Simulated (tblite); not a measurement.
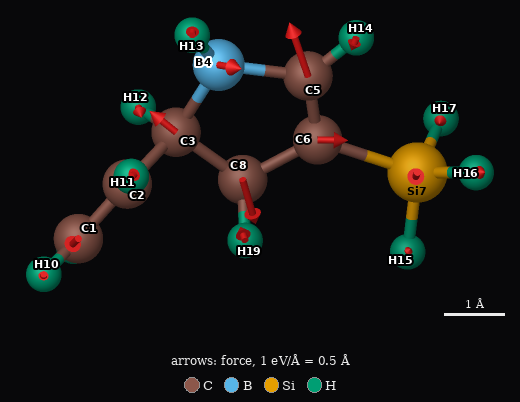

Starting geometry of C₆H₁₁BSi with the computed forces as red arrows. Style: ball-and-stick. Shown from a free direction.

Method: GFN2-xTB geometry optimisation, gas phase (tblite 0.8.0). 

What follows when this structure is relaxed?

It isn't relaxed: the largest force vector, on a C atom, is 2.21 eV/Å. The final displacements have little in common with the starting forces (cosine between the two patterns 0.05). An H atom moves most after the best rigid fit: 1.61 Å. By element the largest moves are H 1.61 Å, C 0.61 Å, B 0.22 Å, Si 0.19 Å. Near-neighbour distances that change, for instance: C–C 1.502 → 1.545 Å, C–C 1.465 → 1.498 Å, H–Si 1.493 → 1.466 Å, C–H 1.104 → 1.078 Å. Among the angles between lasting bonds that change: H–C–H 121.0° → 116.2°, C–C–Si 122.1° → 126.8°, Si–C–C 125.0° → 120.4°. Among other motions, torsion angles change about C–C by about 60°, C–Si by about 40°. After 175 geometry steps the energy has fallen by 0.438 eV. The run took 2.3 s on 1 thread of Arm Neoverse N1, on a shared host.
